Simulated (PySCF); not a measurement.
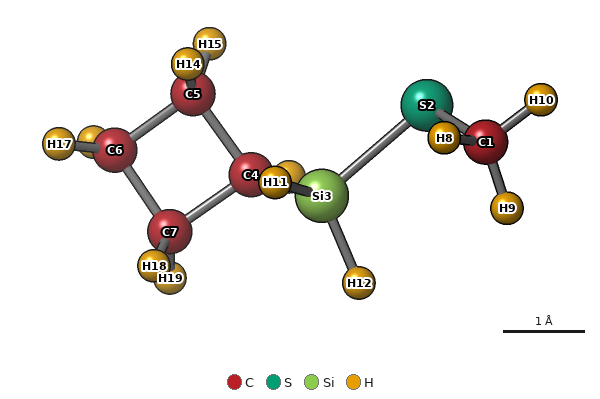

*The structure as given in the input (ball-and-stick view, seen at a tilt; atoms are numbered from 1 in the order of the input).*

Bond lengths as drawn: C–C 1.23 Å, C–H 0.87 Å, C–S 1.45 Å, C–Si 1.51 Å, H–Si 1.17 Å and S–Si 1.72 Å.

**C5H12SSi: NMR shielding calculation**

C5H12SSi, SMILES CS[SiH2]C1CCC1, computed with GIAO BP86/6-31++G** NMR shielding, non-relativistic, gas phase (PySCF 2.14.0).

Some settings of this run were made unusual or wrong on purpose. The geometry comes from this level: GFN2-xTB, altered. Figures and captions count atoms from 1; the log counts them from 0 in places.

Input file
```
{"job": {"kind": "nmr", "xc": "BP86", "basis": "6-31++G**", "pop": false, "scf": {"max_cycle": 97}}, "charge": 0, "multiplicity": 1}
C      3.026864     0.341199     0.298882
S      1.802818     0.902278    -0.250714
Si     0.730246    -0.385132     0.117681
C     -0.628302    -0.029721    -0.431791
C     -1.281687     0.829928     0.167236
C     -2.239858     0.063562     0.205290
C     -1.526746    -0.843774    -0.212886
H      2.920957     0.180358     1.145446
H      3.228261    -0.389538    -0.124739
H      3.650503     0.933519     0.184225
H      0.710698    -0.507917     1.283324
H      1.161958    -1.359749    -0.368931
H     -0.579070     0.158826    -1.282682
H     -0.966697     1.022897     0.955902
H     -1.407030     1.572661    -0.268645
H     -2.874710     0.282262    -0.349092
H     -2.588628    -0.065732     0.992567
H     -1.321678    -1.426450     0.401019
H     -1.825742    -1.272075    -0.909658
```

The first line tells a small driver script what to run in PySCF; the rest is the geometry in Å.

Command:
```bash
OMP_NUM_THREADS=1 python <driver script> task.json out
```

The program's output
```
final grid: 144176 points
cycle   1  E = -883.6790565197  dE =  5.759e+00  |g| = 1.326e+00  |ddm| = 5.392e+01
cycle   2  E = -881.8156441095  dE =  1.863e+00  |g| = 2.894e+00  |ddm| = 3.443e+02
cycle   3  E = -884.0686980784  dE = -2.253e+00  |g| = 4.120e-01  |ddm| = 3.437e+02
cycle   4  E = -884.1028584856  dE = -3.416e-02  |g| = 2.256e-01  |ddm| = 9.240e+00
cycle   5  E = -884.1155095570  dE = -1.265e-02  |g| = 3.050e-02  |ddm| = 3.828e+00
cycle   6  E = -884.1157125141  dE = -2.030e-04  |g| = 1.021e-02  |ddm| = 9.352e-01
cycle   7  E = -884.1157366527  dE = -2.414e-05  |g| = 3.137e-03  |ddm| = 2.084e-01
cycle   8  E = -884.1157390084  dE = -2.356e-06  |g| = 4.864e-04  |ddm| = 8.140e-02
cycle   9  E = -884.1157390566  dE = -4.817e-08  |g| = 1.159e-04  |ddm| = 1.352e-02
cycle  10  E = -884.1157390785  dE = -2.198e-08  |g| = 5.392e-05  |ddm| = 4.036e-03
cycle  11  E = -884.1157390793  dE = -7.517e-10  |g| = 1.005e-05  |ddm| = 1.187e-03
converged SCF energy = -884.1157390793

GIAO shielding tensors (ppm)
atom      isotropic    diamagn.    paramagn.     s11        s22        s33       span
  0 C      237.926     255.618     -17.691    230.787    235.686    247.306     16.518
  1 S      900.796    1047.297    -146.501    815.863    883.264   1003.262    187.399
  2 Si     398.008     891.436    -493.428    318.001    379.401    496.622    178.621
  3 C      241.969     280.699     -38.730    228.133    242.437    255.336     27.203
  4 C      224.223     266.795     -42.572    210.083    226.206    236.380     26.298
  5 C      233.018     243.730     -10.712    227.694    234.901    236.459      8.765
  6 C      225.409     250.482     -25.073    215.037    222.625    238.565     23.528
  7 H       38.250      37.240       1.011     29.473     35.610     49.669     20.196
  8 H       37.976      37.551       0.425     29.099     35.509     49.319     20.220
  9 H       37.475      39.988      -2.513     27.595     35.075     49.756     22.161
 10 H       31.934      38.562      -6.628     27.630     29.076     39.097     11.467
 11 H       31.226      36.113      -4.886     27.037     28.499     38.143     11.107
 12 H       39.271      47.229      -7.958     33.725     37.083     47.004     13.279
 13 H       38.590      43.762      -5.172     32.460     38.155     45.156     12.696
 14 H       37.854      41.882      -4.028     32.487     35.125     45.951     13.463
 15 H       38.290      37.163       1.127     32.499     35.005     47.366     14.867
 16 H       38.489      37.739       0.750     32.890     34.038     48.538     15.648
 17 H       38.640      39.163      -0.524     32.612     37.408     45.898     13.285
 18 H       37.964      37.268       0.696     33.103     33.953     46.837     13.734
```

What the run reported

- outcome: converged
- total energy: −884.115739 hartree
- HOMO: −5.20 eV
- LUMO: −0.12 eV
- dipole moment: 0.68 D
- isotropic shielding, C: 224.2 to 242.0 ppm
- isotropic shielding, S: 900.8 ppm
- isotropic shielding, Si: 398.0 ppm
- isotropic shielding, H: 31.2 to 39.3 ppm
- hardware: 1 CPU thread, shared host
- wall time: 67 s
- peak memory: 0.75 GiB

Some settings of this run were drawn to be unusual or wrong. It converged; results that depend on the unusual settings are not reference values.

Hardware: one thread of Intel Xeon Platinum 8259CL. The machine was shared with other jobs.
